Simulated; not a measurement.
# The perfect W wire along [100], 5 atoms a period, part 2 of 4

Wanted: the relaxed geometry and the bands of the W wire along [100], 5 atoms a period.

DFT PBE, plane waves, PAW; relaxation of a wire's period (the session's first sound run).

So far. Step 2 (Relaxation of atoms and period): The cell's length comes to 3.470 Å with spin left out.

### 3. The wire at its relaxed period

This step: DFT PBE, plane waves, PAW; channels and complex bands of a perfect wire.

At the relaxed period the Bloch states of the perfect wire are found at each energy: those that move forward count the open channels, and those that decay describe how a disturbance dies away inside the wire itself. An energy step of 0.035 eV is under the 0.039 eV that the program asks for its thermal average at 300 K.

Contents of input.yaml:

```yaml
crystal:
  lattice:
    - [9.97, 0.0, 0.0]
    - [0.0, 9.97, 0.0]
    - [0.0, 0.0, 3.4698740421]
  atoms:
    - { symbol: W, position: [0.5, 0.5, 0.0] }
    - { symbol: W, position: [0.368867145, 0.368867145, 0.5] }
    - { symbol: W, position: [0.368867145, 0.631132855, 0.5] }
    - { symbol: W, position: [0.631132855, 0.368867145, 0.5] }
    - { symbol: W, position: [0.631132855, 0.631132855, 0.5] }
kpoints:
  mp_grid: { grid: [1, 1, 24] }
  band_path: { path: ["Γ", Z], npoints: 50 }
scf:
  occupations: { method: fermi_dirac, width: 0.05 }
hamiltonian:
  xc: pbe
output:
  transmission:
    e_range: [-2, 2]
    de: 0.035
    kmesh: [1, 1]
    reduced_basis: true
    leads: [[0, 0]]
  dos: { e_range: [-5, 4] }
  write_potential: true
  write_density: true
  volumetric_format: npy
  elf: true
```

On the command line:

```sh
$ dft run input.yaml --threads 8 --pin off --max-ram 16384MiB --backend cpu --events-out ev --progress --plain --runs-dir out
```

Numbers of over 12 decimals in the logs are rounded to 6 here.

The log of the run:

```text
[...]
Crystal: 5 atoms, lattice volume = 344.909 Å³
Basis set: ecut = 420 eV, 6759 PW (Γ)
Bands: 42, of which v1, the nominal top of the filled ones, is band 35 counted from 1 (34 counted from 0)
Symmetry: 16 space group operations
[...]
k-points: 13 of 24
[...]
SCF iter   1: F=—  HF=-51909.440298 eV  |F-HF|=—  |Δ(HF+E_count)|=         —  Δρ=1.14e-2  dr2=8.73e-1  ethr=1.77e-3  ⟨swp⟩=8.2  Hψ=2369  notcnv=0
[...]
SCF iter   9: F=-51909.296227 eV  HF=-51909.296227 eV  |F-HF|=2.92e-8  |Δ(HF+E_count)|=   7.45e-7  Δρ=3.23e-6  dr2=2.39e-8  ethr=1.43e-10  ⟨swp⟩=6.8  Hψ=1679  notcnv=0
SCF 1 converged in 9 iterations: F = -51909.296227 eV  dr2 = 2.39e-8
[...]
NSCF: frozen V_eff on 51 k-points
transmission: 5 of 30 steps passed
transmission: 10 of 30 steps passed
[...]
transmission: 30 of 30 steps passed
WARN: The output density's exchange-correlation potential varies sharply where the density is thin. Do not read a vacuum level from v_tot or v_xc, or from such a field of the output density. On a cell that repeats whose density bears no net charge and no dipole along the vacuum's axis use v_es (v_loc + v_h of the components); under efield.dipole_correction with no amplitude use v_es + v_field, which holds any externa [...]
SCF converged after 9 iterations
Free energy (F): -51909.296227 eV
[...]
Internal energy: -51909.217472 eV  (E = F + TS)
E sigma→0 (E₀):  -51909.256849 eV
Entropy (-TS):   -0.078755 eV (-15.751 meV/atom)
Fermi energy:    2.624778 eV
[...]
--- Band table (eV; the first three rows and the last of 13) ---
  k-point 0: bands = [... 31 lower, 1.8750, 2.2010, 2.3839, 2.3839, 2.5481, 3.1245, 3.2344, 3.2344, ... 3 higher]
  k-point 1: bands = [... 31 lower, 1.8192, 1.9767, 2.3990, 2.3990, 2.7897, 3.1092, 3.2425, 3.2425, ... 3 higher]
  k-point 2: bands = [... 31 lower, 1.6617, 1.6809, 2.4423, 2.4423, 3.0561, 3.1576, 3.2664, 3.2664, ... 3 higher]
  k-point 12: bands = [... 31 lower, 2.1568, 2.1568, 2.4018, 2.4018, 3.5042, 3.8014, 3.8014, 4.2022, ... 3 higher]
--- Transmission ---
  basis      : 877 plane waves across, 5 finite elements along
  points     : 1, standing for a mesh of 1 x 1
  filling    : by the input's occupations and mesh, since the crystals that have channels conduct as metals do. If one of these is a semiconductor, that mesh has misplaced its level
  energies   : 115 from -2.000000 to 1.990000 eV about the Fermi level, 0.035000 eV apart; the leads are filled to 0.000000 eV, and channels, transmission and decay are at -0.005000 eV
  crystal 0  : W5, at the sites [0, 0], period 3.4699 Å: whole cells are its period
    offset         : up to 0.0000 Å between an atom of the period and one for which it stands
    filled         : 12.2 meV over the level at which it is neutral
    channels       : 7.000000e0 a spin
    conductance    : 4.4146e14 S/m² at 300 K; may be off by some 0.1 % by where its bands' edges are placed, 6.1 % from the distance to neutral
```

It took 93 s on 8 threads of Intel Xeon 6975P-C (Granite Rapids), shared host; peak memory 2.8 GiB.

Numbers from this step:

| Property | Result |
| --- | --- |
| energy at zero smearing | -51909.2568 eV |
| channels at the energy nearest the Fermi level, one spin | 7 |
| conductance of the lead as this run defines it | 5.664 G₀ |
| band gap | 0 eV |

The open channels of the lead, one spin by energy, zero at the Fermi level:

```csv
energy (eV),"open channels of the lead, one spin"
-2.000,4
-1.510,3
-0.985,4
-0.495,3
-0.005,7
0.485,3
1.010,4
1.500,8
```

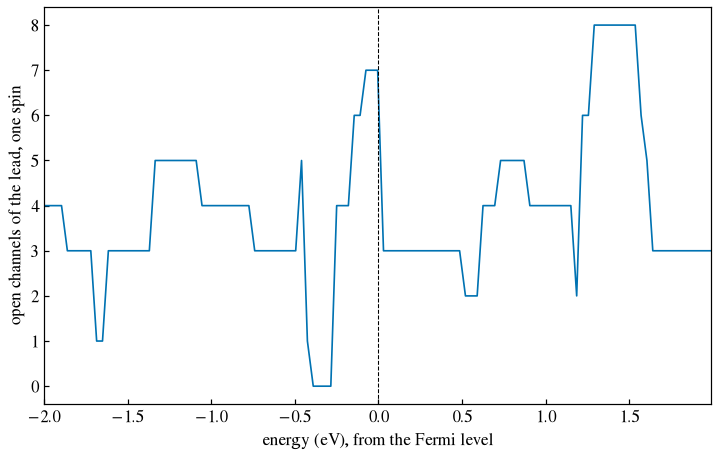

Open channels of the lead, one spin, plotted against energy.

The slowest values at each energy, most degenerate partners merged, listed up to 1.5 1/Å. Table of Im kz of the slowest decaying states by energy, zero at the Fermi level:

```csv
energy (eV),decay 1 (Å⁻¹),decay 2 (Å⁻¹),decay 3 (Å⁻¹),decay 4 (Å⁻¹)
-2.0000,0.0627,0.231,0.308,0.339
-1.7550,0.141,0.212,0.218,0.238
-1.5100,0.170,0.183,0.246,0.328
-1.2650,0.216,0.247,0.393,0.507
-0.9850,0.138,0.231,0.256,0.431
-0.7400,0.0309,0.204,0.204,0.287
-0.4950,0.111,0.139,0.162,0.226
-0.2500,0.0355,0.0584,0.0822,0.172
-0.0050,0.181,0.245,0.289,0.301
0.2400,0.163,0.171,0.252,0.290
0.4850,0.135,0.191,0.264,0.289
0.7650,0.177,0.252,0.257,0.353
1.0100,0.0600,0.139,0.214,0.238
1.2550,0.0737,0.0898,0.218,0.265
1.5000,0.0873,0.193,0.200,0.249
1.7450,0.0838,0.112,0.159,0.174
```

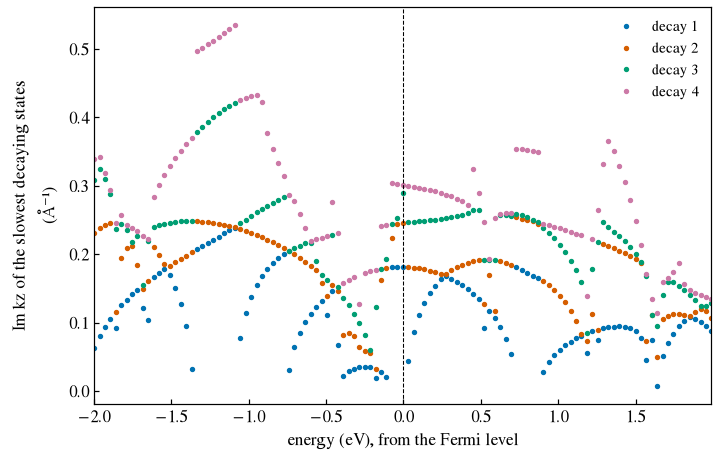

Im kz of the slowest decaying states, plotted against energy.

The electronic bands at the labelled points (eV, zero at the Fermi level):

```csv
point,band 32,band 33,band 34,band 35,band 36,band 37,band 38,band 39
Γ,-0.75,-0.42,-0.24,-0.24,-0.08,0.50,0.61,0.61
Z,-0.47,-0.47,-0.22,-0.22,0.88,1.18,1.18,1.58
```

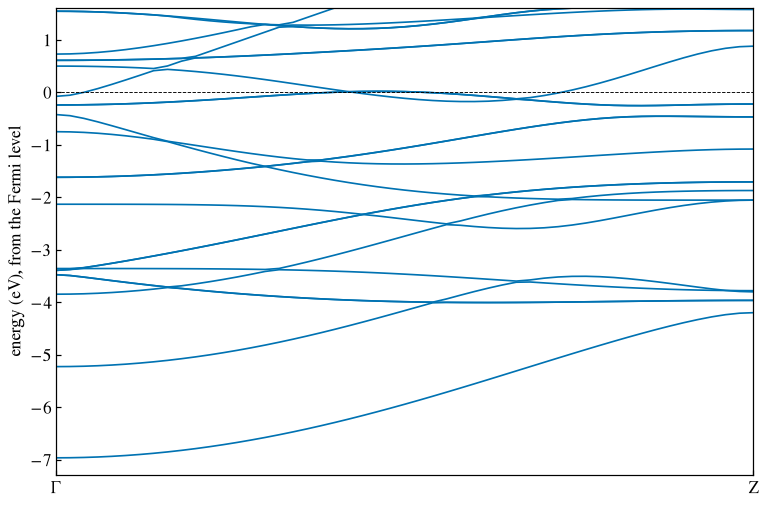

Electronic bands along the path.

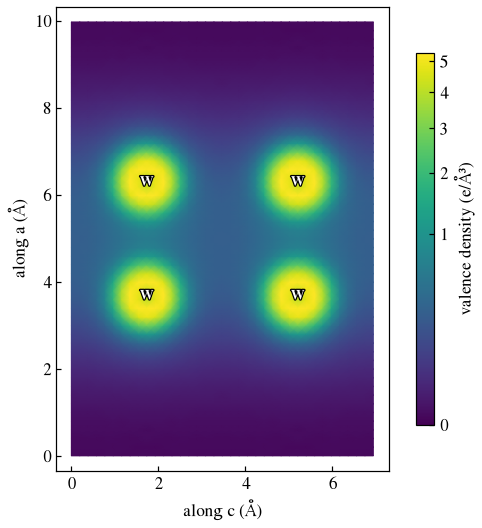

Valence density in the ca plane at fractional y = 0.369, with atoms of W within 0.2 Å of it. It is the smooth field of the valence electrons, not physical close to the nuclei. The colour scale is stretched toward low values.

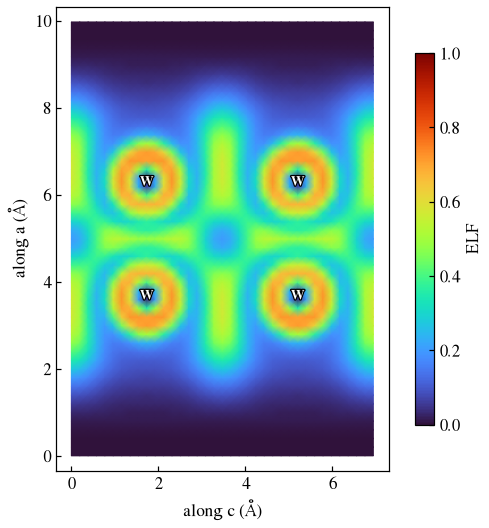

ELF in the ca plane at fractional y = 0.369, with atoms of W within 0.2 Å of it. It is the smooth field of the valence electrons, not physical close to the nuclei.

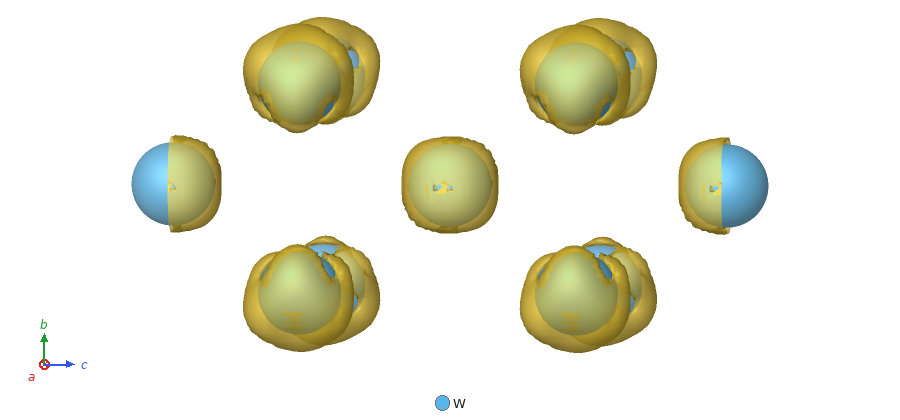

Surface of ELF = 0.68. 1×1×2 cells are drawn.

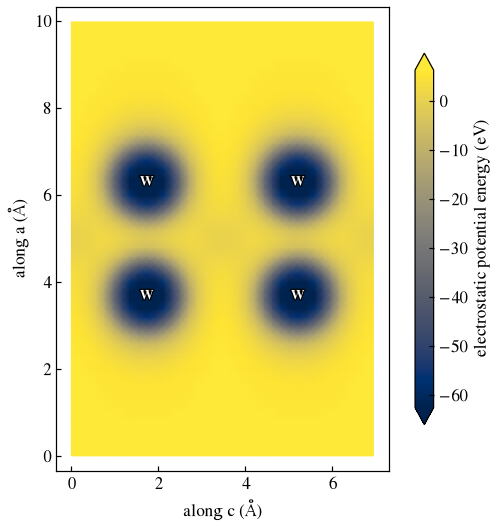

Electrostatic potential energy in the ca plane at fractional y = 0.369, with atoms of W within 0.2 Å of it. With pseudopotentials it is smooth inside the atoms' cores, unlike the true potential.

By hand: the program gives 4.4146 × 10^14 S/m² over the cell's cross-section of 99.40 Å² = 9.940 × 10^-19 m², so one cell conducts 4.388 × 10^-4 S. Divided by G0 = 2e²/h = 7.748 × 10^-5 S this is 5.66 G0, a resistance of 2.28 kΩ.

At the computed energy nearest the Fermi level there are 7 channels a spin, and the thermal average gives 5.66 G₀.

### 4. Levels at the same atoms, level LDA, cutoff 420 eV

This step: DFT LDA, plane waves, PAW; bands of a perfect wire at the PBE geometry.

The atoms stay at the PBE geometry and the functional changes. At fixed atoms LDA and the gradient-corrected functionals usually give like bands; this run checks that. Against the first PBE run of this kind, the mesh along the wire has 18 points against 24.

input.yaml, the sections that differ from step 3:

```yaml
kpoints:
  mp_grid: { grid: [1, 1, 18] }
  band_path: { path: ["Γ", Z], npoints: 50 }
hamiltonian:
  xc: lda
# crystal, scf: as in step 3
# output: removed
```

The log of the run:

```text
[...]
Crystal: 5 atoms, lattice volume = 344.909 Å³
Basis set: ecut = 420 eV, 6759 PW (Γ)
Bands: 42, of which v1, the nominal top of the filled ones, is band 35 counted from 1 (34 counted from 0)
Symmetry: 16 space group operations
[...]
k-points: 10 of 18
[...]
SCF iter   1: F=—  HF=-50632.974014 eV  |F-HF|=—  |Δ(HF+E_count)|=         —  Δρ=1.22e-2  dr2=1.09e0  ethr=1.77e-3  ⟨swp⟩=8.3  Hψ=1831  notcnv=0
[...]
SCF iter   9: F=-50632.776319 eV  HF=-50632.776319 eV  |F-HF|=1.03e-8  |Δ(HF+E_count)|=   5.13e-7  Δρ=3.66e-6  dr2=2.95e-8  ethr=1.43e-10  ⟨swp⟩=6.2  Hψ=1185  notcnv=0
SCF 1 converged in 9 iterations: F = -50632.776319 eV  dr2 = 2.95e-8
[...]
SCF converged after 9 iterations
Free energy (F): -50632.776319 eV
[...]
Internal energy: -50632.697670 eV  (E = F + TS)
E sigma→0 (E₀):  -50632.736995 eV
Entropy (-TS):   -0.078649 eV (-15.730 meV/atom)
Fermi energy:    2.334191 eV
[...]
--- Band table (eV; the first three rows and the last of 10) ---
  k-point 0: bands = [... 31 lower, 1.5967, 1.8435, 2.1027, 2.1027, 2.2431, 2.7961, 2.9073, 2.9073, ... 3 higher]
  k-point 1: bands = [... 31 lower, 1.5021, 1.5302, 2.1287, 2.1287, 2.5888, 2.7721, 2.9213, 2.9213, ... 3 higher]
  k-point 2: bands = [... 31 lower, 1.1270, 1.2942, 2.2010, 2.2010, 2.6804, 2.9619, 2.9619, 3.0920, ... 3 higher]
  k-point 9: bands = [... 31 lower, 1.8717, 1.8717, 2.1224, 2.1224, 3.2509, 3.4471, 3.4471, 3.8380, ... 3 higher]
```

Wall time 3.3 s (8 threads); peak memory 1 GiB.

This step gave:

```
energy at zero smearing : -50632.7370 eV
```

Electronic bands along the path, in eV, zero at the Fermi level:

```csv
point,band 32,band 33,band 34,band 35,band 36,band 37,band 38,band 39
Γ,-0.74,-0.49,-0.23,-0.23,-0.09,0.46,0.57,0.57
Z,-0.46,-0.46,-0.21,-0.21,0.92,1.11,1.11,1.50
```

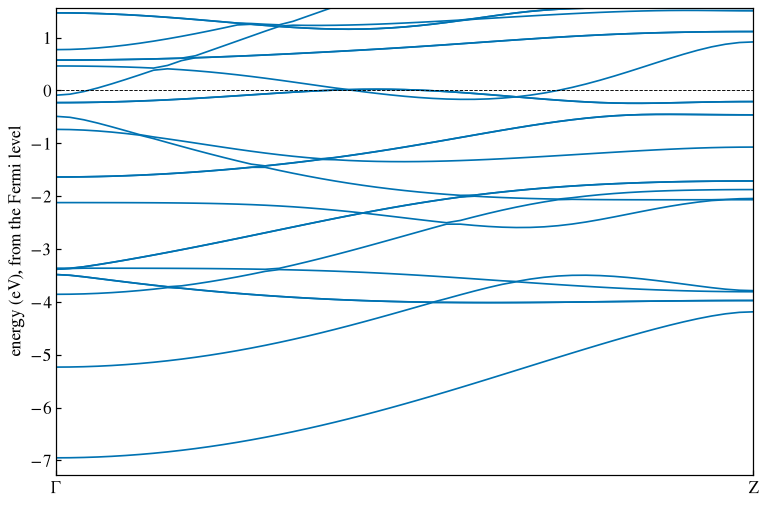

Electronic bands along the path.

Bands cross the Fermi level, as under PBE at the relaxed period.

### 5. Levels at the same atoms, level PBEsol, cutoff 420 eV

This step: DFT PBEsol, plane waves, PAW; bands of a perfect wire at the PBE geometry.

The atoms stay at the PBE geometry and the functional changes. At fixed atoms LDA and the gradient-corrected functionals usually give like bands; this run checks that. Against the first PBE run of this kind, the mesh along the wire has 18 points against 24.

Edit input.yaml of step 4 so:

```diff
@@ -17,2 +17,2 @@
 hamiltonian:
-  xc: lda
+  xc: pbesol
```

The log of the run:

```text
[...]
Crystal: 5 atoms, lattice volume = 344.909 Å³
Basis set: ecut = 420 eV, 6759 PW (Γ)
Bands: 42, of which v1, the nominal top of the filled ones, is band 35 counted from 1 (34 counted from 0)
Symmetry: 16 space group operations
[...]
k-points: 10 of 18
[...]
--- Band table (eV; the first three rows and the last of 10) ---
  k-point 0: bands = [... 31 lower, 1.7889, 2.0798, 2.2985, 2.2985, 2.4552, 3.0419, 3.1466, 3.1466, ... 3 higher]
  k-point 1: bands = [... 31 lower, 1.6944, 1.7572, 2.3249, 2.3249, 2.8103, 3.0139, 3.1607, 3.1607, ... 3 higher]
  k-point 2: bands = [... 31 lower, 1.3500, 1.4859, 2.3982, 2.3982, 2.9101, 3.2015, 3.2015, 3.3177, ... 3 higher]
  k-point 9: bands = [... 31 lower, 2.0708, 2.0708, 2.3089, 2.3089, 3.4212, 3.6899, 3.6899, 4.1057, ... 3 higher]
[key lines of the parts left out:]
SCF converged after 9 iterations
Free energy (F): -51266.767487 eV
Fermi energy:    2.534111 eV
```

It took 3.1 s on 8 threads; peak memory 1 GiB; 21 s of CPU time.

Bands cross the Fermi level, as under PBE at the relaxed period.

### 6. Levels at the same atoms, level r2SCAN, cutoff 500 eV

This step: DFT r2SCAN, plane waves, PAW; bands of a perfect wire at the PBE geometry.

The atoms stay at the PBE geometry and the functional changes. r2SCAN also reads the kinetic-energy density; it often gives larger moments and wider gaps than PBE, at a higher cost. Against the first PBE run of this kind, the cutoff is 500 eV against 420 and the mesh along the wire has 18 points against 24.

Edit input.yaml of step 5 so:

```diff
@@ -17,2 +17,2 @@
 hamiltonian:
-  xc: pbesol
+  xc: r2scan
```

The log of the run:

```text
[...]
Crystal: 5 atoms, lattice volume = 344.909 Å³
Basis set: ecut = 500 eV, 8741 PW (Γ), exchange–correlation on 300×300×108 points (64 copies of the dense FFT grid, shifted against one another)
Bands: 42, of which v1, the nominal top of the filled ones, is band 35 counted from 1 (34 counted from 0)
Symmetry: 16 space group operations
[...]
k-points: 10 of 18
[...]
--- Band table (eV; the first three rows and the last of 10) ---
  k-point 0: bands = [... 31 lower, 1.7248, 2.2959, 2.2959, 2.3556, 2.5766, 3.2659, 3.3512, 3.3512, ... 3 higher]
  k-point 1: bands = [... 31 lower, 1.6266, 1.9600, 2.3240, 2.3240, 2.9984, 3.2128, 3.3668, 3.3668, ... 3 higher]
  k-point 2: bands = [... 31 lower, 1.4057, 1.5175, 2.4013, 2.4013, 3.0409, 3.4127, 3.4127, 3.5222, ... 3 higher]
  k-point 9: bands = [... 31 lower, 2.0213, 2.0213, 2.3109, 2.3109, 3.4063, 3.9654, 3.9654, 4.4630, ... 3 higher]
[key lines of the parts left out:]
SCF converged after 8 iterations
Free energy (F): -51970.718561 eV
Fermi energy:    2.550445 eV
```

The job ended after 7.5 s (8 threads; peak memory 1.8 GiB; 54 s of CPU time).

Bands cross the Fermi level, as under PBE at the relaxed period.

[end of part 2 of 4]

[Logs are printed without paths, hosts, clocks, repeated set-up lines and the standing remarks that a program may print on its own settings, such as how far it seeks lower states.]

[Hosts, paths, dates, database ids (printed as entryN), source tags and the programs' standing remarks are cut or masked in the printed files.]
